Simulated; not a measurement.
Input file:

```
crystal:
  lattice:
    - [5.0872065693, 0.0, 0.0]
    - [0.0, 5.0872065693, 0.0]
    - [0.0, 0.0, 5.0872065693]
  atoms:
    - { symbol: Zn, position: [0.0, 0.5, 0.5] }
    - { symbol: Zn, position: [0.5, 0.0, 0.5] }
    - { symbol: Zn, position: [0.5, 0.5, 0.0] }
    - { symbol: Sn, position: [0.5, 0.5, 0.5] }
    - { symbol: O, position: [0.0, 0.0, 0.0] }
basis:
  ecutwfc: 420
kpoints:
  mp_grid: { grid: [8, 8, 8] }
hamiltonian:
  xc: pbe
scf:
  occupations: { method: gaussian, width: 0.1 }
output:
  forces: true
  stress: true
  eigenvalues: true
  write_density: true
  write_potential: true
  elf: true
  volumetric_format: npy
relax:
  adjacent_minimum: "off"
  f_tol: 0.01
  max_steps: 80
  cell: { stress_tol: 0.05 }
```

Run with:

```sh
dft run input.yaml --threads 1 --pin off --max-ram 2560MiB --backend cpu --events-out ev --progress --plain --runs-dir out
```

Below, planes, directions and counts refer to the conventional cell (a = 5.08 Å, b = 5.08 Å, c = 5.08 Å, α = 90.00°, β = 90.00°, γ = 90.00°).

The fields are those of the relaxed geometry.

Space group Pm-3m; a structure generated by program, which may or may not match a known phase.

Method: DFT PBE, scalar-relativistic, plane waves, PAW.

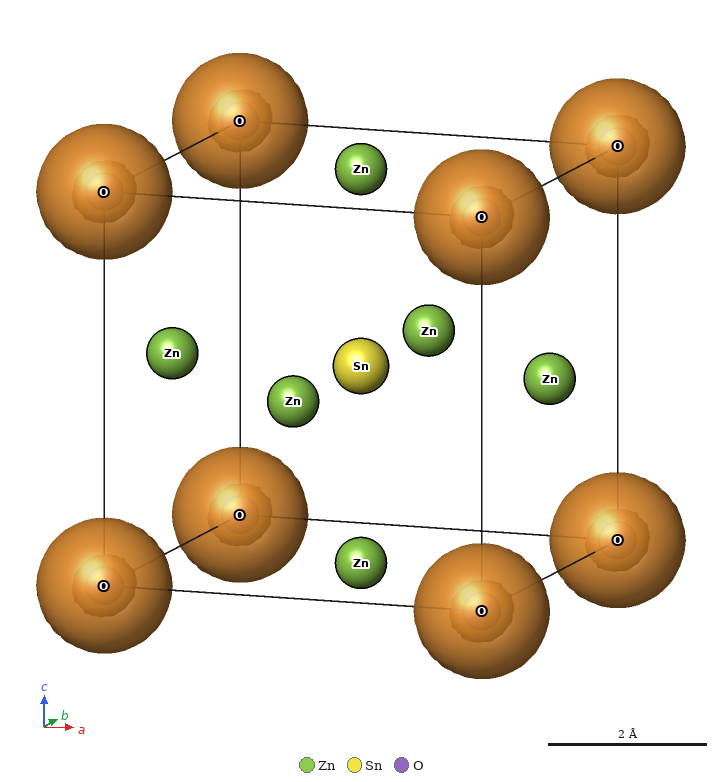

Zn₃SnO. Isosurface of the electron localisation function at 0.75 (orange), seen slightly off an axis. Core shells and regions of very low density are left out.

Question: What do the ELF domains correspond to?

Answer: The surface consists of one region wrapped around O (its valence shell), counted in one cell of 5 atoms. Any copies at cell faces, edges or corners count once.

Values along some short contacts:
Zn–Sn (2.54 Å): the ELF is about 0.45 at the midpoint. Zn–O (3.60 Å): the ELF is about 0.05 at the midpoint; no shared electron pair shows on this line.

Timing: the PBE cell relaxation behind this (5 atoms in its input) took 60 s of wall time on one thread of AMD EPYC (Zen 3), with a peak memory of 0.5 GiB. The host was shared with other jobs. The program was a development build.
